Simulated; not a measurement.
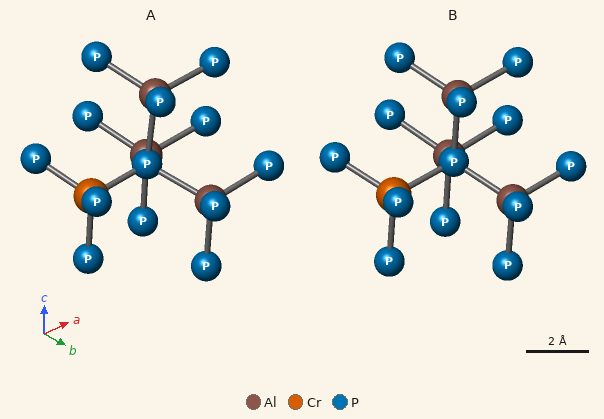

Two geometries of a defect cell of composition Al31CrP32 (cell charge +3), drawn at one scale. One is the start of a relaxation, the other its converged end. The picture is a ball-and-stick view of the atoms within 4.2 Å of the atom that moves most (axes of the cell of the calculation (origin shifted)), seen from a free direction.

Method: DFT, PBEsol, PAW, plane waves. Set-up: plane-wave cutoff 420 eV; k-point mesh 1 × 1 × 1; mesh shifted by (0.25, 0.25, 0.25); collinear spin; atoms relaxed in a fixed cell; force threshold 0.03 eV/Å; at most 80 steps.

Q: Which geometry has the lower energy?

A: Structure A is the relaxed one. After 4 geometry steps the energy has fallen by 0.643 eV per cell of the calculation. The largest force component goes from 0.79 to 0.012 eV/Å. A P atom moves most: 0.18 Å along [−1 −1 −1]. Largest moves by element: P 0.18 Å, Al 0.10 Å, Cr 0.04 Å. The cell stays as it was. Some distances before and after: Cr–P 2.371 → 2.226 Å, Cr–P 2.386 → 2.252 Å, Al–P 2.351 → 2.468 Å, Cr–P 2.345 → 2.251 Å. Bond angles that change, for instance: Al–P–Cr 108.9° → 112.8°, Al–P–Al 109.5° → 105.9°, Al–P–Al 109.3° → 106.0°. The program noted that the starting moments weren't kept.

Limits of the set-up: the cell is charged, on a uniform background, and energies carry no finite-size correction.

Timing: the PBEsol relaxation behind this (64 atoms in its input) took 6.1 s on one NVIDIA GB200 GPU, with 8 threads of Arm Neoverse V2. The command was `dft run in.yaml --threads 8 --pin off --max-ram 118750MiB --runs-dir r --events-out ev --progress --plain --backend cuda --devices 0, --max-vram 170GiB`. The host was shared, so the time is rough. The program was a development build.
